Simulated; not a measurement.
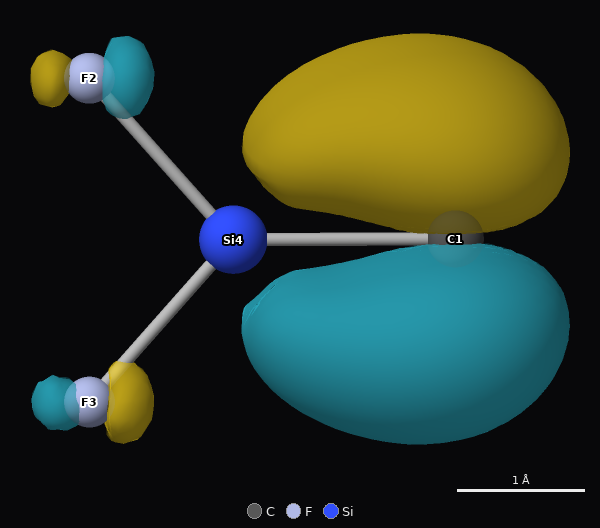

Figure 1: CF2Si (SMILES [C]#[Si-](F)F) (charge −1, doublet). The HOMO−1 (α) at ±0.15 Å⁻³ᐟ² (yellow and cyan are the two phases), seen across its widest extent.

Geometry: BLYP-D3(BJ)/def2-SVPD.

The calculation used isolated molecule in a Gaussian basis; Kohn-Sham density functional theory, functional PBE0.

Question: Where does this orbital lie, and at what energy?

Answer: It lies mainly on C1 (about 70 %) and Si4 (about 25 %); it is symmetric in the molecular plane (an in-plane orbital: σ, lone-pair or in-plane π type). Its energy is −1.35 eV.

The run behind this (4 atoms in its input) took 30 s of wall time on one thread of AMD EPYC (Zen 3). The host was shared, so the time is rough. The program was a development build.
